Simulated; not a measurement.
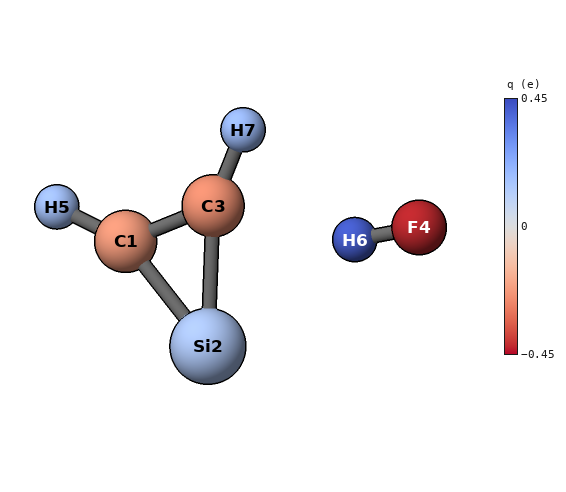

Atoms are coloured by their Mulliken charges. The computed structure is the end point of a PBE0-D4/def2-TZVP optimisation. No frequency run is at hand to confirm it as a minimum. Level of theory: RKS PBE0-D4/def2-TZVP.

Question: Which atom carries the highest charge (most positive or least negative)?

Answer: H6 (0.41 e).

Question: And the lowest?

Answer: F4 (−0.41 e).

Give the Mulliken charges atom by atom.

```tsv
atom	value (e)
C1	−0.22
Si2	0.13
C3	−0.24
F4	−0.41
H5	0.16
H6	0.41
H7	0.18
```

Mulliken values depend strongly on the basis set and can even reverse the polarity of a bond.

Run time: the PBE0-D4/def2-TZVP run behind this (7 atoms in its input) took 48 s of wall time on 2 threads of Arm Neoverse V1. The host was shared with other jobs. The program was a development build.
